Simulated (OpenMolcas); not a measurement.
# SiN₂H₅: single-point calculation (part 1 of 2)

- system: SiN₂H₅, multiplicity 4, SMILES N[SiH]N
- method: CASPT2/ANO-XS-VDZ (OpenMolcas 26.06)

The geometry is that of the parent species in another charge or spin state. The geometry comes from this level: PBE0-D4/def2-TZVP.

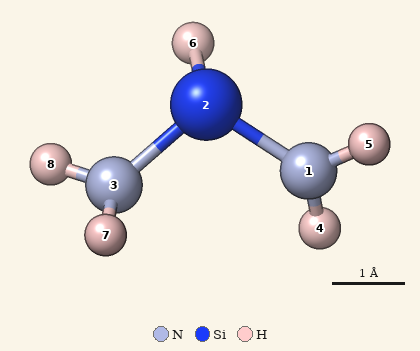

Fig. 1: The structure (ball-and-stick view, seen at a tilt; atoms are numbered from 1 in the order of the input). Bond lengths as drawn: H–N 1.00 to 1.01 Å, H–Si 1.50 Å and N–Si 1.71 to 1.72 Å.

### Input file
```
* H5N2Si CASPT2
&GATEWAY
Coord
8
angstrom
N       -1.027000       0.622100      -0.768300
Si       0.527700       0.579900      -0.050700
N        0.789500      -1.052600       0.425100
H       -1.817900       0.144500      -0.364600
H       -1.296600       1.349400      -1.406800
H        0.716400       1.354100       1.225100
H        0.730800      -1.794000      -0.255200
H        1.468900      -1.260500       1.139500
Basis=ANO-XS-VDZ
Group=NoSym
RICD
&SEWARD
&RASSCF
FileOrb=$CurrDir/step2.RasOrb
Spin=4
Nactel=3 0 0
Inactive=15
Ras2=3
OrbListing=Nothing
&CASPT2
IPEA=0
Imaginary=0.1
```

Launch command:
```bash
export MOLCAS_MEM=1860
pymolcas step6.input > step6.log
```

### The program's output
```
--- Start Module: gateway ---

                                              &GATEWAY

                       available to each process: 1.9 GB of memory, 1 thread

++    Symmetry information:
      ---------------------

                    Character Table for C1

                             E
                    a        1  x, y, xy, Rz, z, xz, Ry, yz, Rx, I
--

++    Basis set information:
      ----------------------

      Basis set label: N.ANO-XS...3S2P.

      Electronic valence basis set:
      ------------------
      Associated Effective Charge   7.000000 au
      Associated Actual Charge      7.000000 au
      Nuclear Model: Finite nucleus - Gaussian distribution
        Gaussian exponent, Xi/bohr**(-2):  6.28656E+08

      Shell  nPrim  nBasis  Cartesian Spherical Contaminant
         s       8       3        X
         p       4       2        X

      Basis set label: SI.ANO-XS...4S3P.

      Electronic valence basis set:
      ------------------
      Associated Effective Charge  14.000000 au
      Associated Actual Charge     14.000000 au
      Nuclear Model: Finite nucleus - Gaussian distribution
        Gaussian exponent, Xi/bohr**(-2):  4.34677E+08

      Shell  nPrim  nBasis  Cartesian Spherical Contaminant
         s      11       4        X
         p       7       3        X

      Basis set label: N.ANO-XS...3S2P.

      Electronic valence basis set:
      ------------------
      Associated Effective Charge   7.000000 au
      Associated Actual Charge      7.000000 au
      Nuclear Model: Finite nucleus - Gaussian distribution
        Gaussian exponent, Xi/bohr**(-2):  6.28656E+08

      Shell  nPrim  nBasis  Cartesian Spherical Contaminant
         s       8       3        X
         p       4       2        X

      Basis set label: H.ANO-XS...2S.

      Electronic valence basis set:
      ------------------
      Associated Effective Charge   1.000000 au
      Associated Actual Charge      1.000000 au
      Nuclear Model: Finite nucleus - Gaussian distribution
        Gaussian exponent, Xi/bohr**(-2):  2.12482E+09

      Shell  nPrim  nBasis  Cartesian Spherical Contaminant
         s       4       2        X
--

++    Molecular structure info:
      -------------------------

                    ************************************************
                    **** Cartesian Coordinates / bohr, angstrom ****
                    ************************************************

     Center  Label                x              y              z                     x              y              z
        1      N1              -1.940749       1.175599      -1.451877             -1.027000       0.622100      -0.768300
        2      SI2              0.997208       1.095852      -0.095809              0.527700       0.579900      -0.050700
        3      N3               1.491939      -1.989126       0.803323              0.789500      -1.052600       0.425100
        4      H4              -3.435333       0.273065      -0.688994             -1.817900       0.144500      -0.364600
        5      H5              -2.450219       2.549996      -2.658467             -1.296600       1.349400      -1.406800
        6      H6               1.353800       2.558878       2.315103              0.716400       1.354100       1.225100
        7      H7               1.381012      -3.390169      -0.482258              0.730800      -1.794000      -0.255200
        8      H8               2.775819      -2.382000       2.153343              1.468900      -1.260500       1.139500

                    ***************************************
                    *    InterNuclear Distances / bohr    *
                    ***************************************

               1 N1            2 SI2           3 N3            4 H4            5 H5            6 H6
    1 N1       0.000000
    2 SI2      3.236800        0.000000
    3 N3       5.185050        3.251197        0.000000
    4 H4       1.905345        4.547117        5.623391        0.000000
    5 H5       1.898523        4.535031        6.937451        3.167600        0.000000
    6 H6       5.192076        2.842552        4.794674        6.097978        6.261552        0.000000
    7 H7       5.728917        4.518963        1.904716        6.054684        7.395930        6.573974
    8 H8       6.920991        4.507504        1.904010        7.328483        8.648096        5.143985

               7 H7            8 H8
    7 H7       0.000000
    8 H8       3.147743        0.000000

                    *******************************************
                    *    InterNuclear Distances / angstrom    *
                    *******************************************

               1 N1            2 SI2           3 N3            4 H4            5 H5            6 H6
    1 N1       0.000000
    2 SI2      1.712841        0.000000
    3 N3       2.743810        1.720460        0.000000
    4 H4       1.008265        2.406231        2.975770        0.000000
    5 H5       1.004655        2.399835        3.671141        1.676222        0.000000
    6 H6       2.747528        1.504214        2.537232        3.226911        3.313471        0.000000
    7 H7       3.031612        2.391332        1.007932        3.204001        3.913757        3.478797
    8 H8       3.662431        2.385268        1.007558        3.878066        4.576375        2.722079

               7 H7            8 H8
    7 H7       0.000000
    8 H8       1.665714        0.000000

                    **************************************
                    *    Valence Bond Angles / degree    *
                    **************************************
                          Atom centers                 Phi
                      4 H4       1 N1       5 H5       112.76
                      7 H7       3 N3       8 H8       111.47
--

            Nuclear Potential Energy            111.02871088 au

--- Stop Module: gateway /rc=_RC_ALL_IS_WELL_ ---

--- Start Module: seward ---

                                              &SEWARD

                       available to each process: 1.9 GB of memory, 1 thread

               SEWARD will generate:
                  Multipole Moment integrals up to order  2
                  Kinetic Energy integrals
                  Nuclear Attraction integrals (finite nuclei - Gaussian type)
                  One-Electron Hamiltonian integrals
                  Velocity integrals
                  Orbital angular momentum around (  0.3480   0.3093  -0.1822 )
                  Velocity quadrupole around (  0.3480   0.3093  -0.1822 )
                  RI decomposed two-electron repulsion integrals stored Cholesky style
                   - acCD auxiliary basis
                   - CD Threshold:   1.00E-04

                   Integrals are discarded if absolute value <: 1.00E-14
                   Integral cutoff threshold is set to       <: 1.00E-16

            Nuclear Potential Energy            111.02871088 au

      Basis set specifications :
      Symmetry species         a
      Basis functions           41

--- Stop Module: seward /rc=_RC_ALL_IS_WELL_ ---

--- Start Module: rasscf ---

                                              &RASSCF

                       available to each process: 1.9 GB of memory, 1 thread

      Header of the ONEINT file:
      --------------------------

      OrdInt status: non-squared

      Cartesian coordinates in angstrom:
      -----------------------------------------------------
      No.  Label        X            Y            Z
      -----------------------------------------------------
       1   N1        -1.02700000   0.62210000  -0.76830000
       2   SI2        0.52770000   0.57990000  -0.05070000
       3   N3         0.78950000  -1.05260000   0.42510000
       4   H4        -1.81790000   0.14450000  -0.36460000
       5   H5        -1.29660000   1.34940000  -1.40680000
       6   H6         0.71640000   1.35410000   1.22510000
       7   H7         0.73080000  -1.79400000  -0.25520000
       8   H8         1.46890000  -1.26050000   1.13950000
      -----------------------------------------------------
      Nuclear repulsion energy =  111.02871088

++    Wave function specifications:
      -----------------------------

      Number of closed shell electrons          30
      Number of electrons in active shells       3
      Max number of holes in RAS1 space          0
      Max nr of electrons in RAS3 space          0
      Number of inactive orbitals               15
      Number of active orbitals                  3
      Number of secondary orbitals              23
      Spin quantum number                      1.5
      State symmetry                             1
--

++    Orbital specifications:
      -----------------------

      Symmetry species                           1
                                                 a
      Frozen orbitals                            0
      Inactive orbitals                         15
      Active orbitals                            3
      RAS1 orbitals                              0
      RAS2 orbitals                              3
      RAS3 orbitals                              0
      Secondary orbitals                        23
      Deleted orbitals                           0
      Number of basis functions                 41
--

++    CI expansion specifications:
      ----------------------------

      Number of CSFs                             1
      Number of determinants                     1
      Number of root(s) required                 1
      Root chosen for geometry opt.              1
      CI root used                               1

      highest root included in the CI            1
      max. size of the explicit Hamiltonian      1
--

++    Optimization specifications:
      ----------------------------

      RASSCF algorithm: LK RI/DF
      Maximum number of macro iterations       200
      Maximum number of SX iterations          100
      Threshold for RASSCF energy            1.000E-08
      Threshold for max MO rotation          1.000E-01
      Threshold for max BLB element          1.000E-04
      Level shift parameter                  5.000E-01
      Make Quasi-Newton update
--

      The MO-coefficients are taken from the file:
      step2.RasOrb
      Title: RASSCF average (pseudo-natural) orbitals

      Total molecular charge    0.00

      ************************************************************************************************************************
      *                                            Wave function control section                                             *
      ************************************************************************************************************************

                                         RASSCF iterations: Energy and convergence statistics
                                         ----------------------------------------------------
```

The OpenMolcas run behind this (8 atoms in its input) took 2.6 s (wall time) on one thread of Arm Neoverse V1. The host was shared, so the time is rough.
